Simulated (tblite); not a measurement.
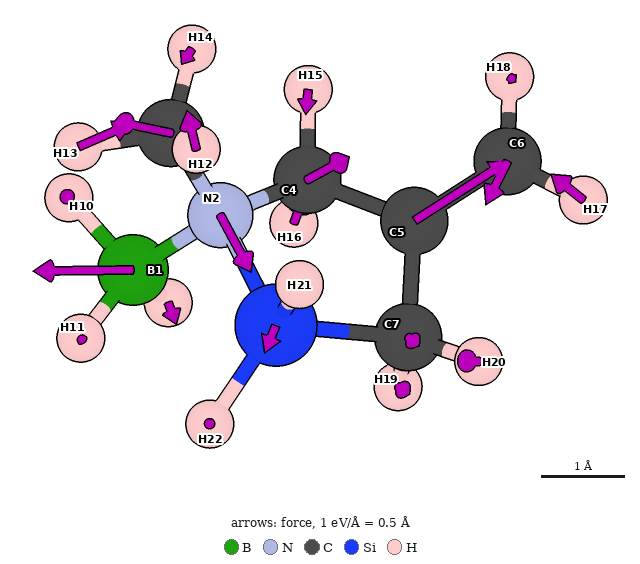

Starting geometry of C5H14BNSi with the computed forces as purple arrows. Style: ball-and-stick. Shown at a tilt.

These are results of GFN2-xTB geometry optimisation, gas phase in tblite, not measurements. 

Question: What follows when this structure is relaxed?

Answer: It isn't relaxed: the largest force vector, on a C atom, is 2.75 eV/Å. The final displacements have little in common with the starting forces (cosine between the two patterns 0.11). An H atom moves most after the best rigid fit: 1.20 Å. By element the largest moves are H 1.20 Å, Si 0.49 Å, B 0.45 Å, C 0.42 Å, N 0.19 Å. Some distances before and after: B–N 1.535 → 1.639 Å, C–H 1.140 → 1.087 Å, C–N 1.420 → 1.460 Å, C–Si 1.875 → 1.910 Å. Bond angles that change, for instance: H–C–H 114.7° → 106.3°, H–B–H 105.6° → 113.0°, C–C–Si 96.6° → 104.1°. Among other motions, torsion angles change about C–N by about 45°, N–Si by about 40°, C–Si by about 30°. Over 157 geometry steps the energy falls by 1.112 eV. The run took 2.3 s on 1 thread of Arm Neoverse N1, on a shared host.
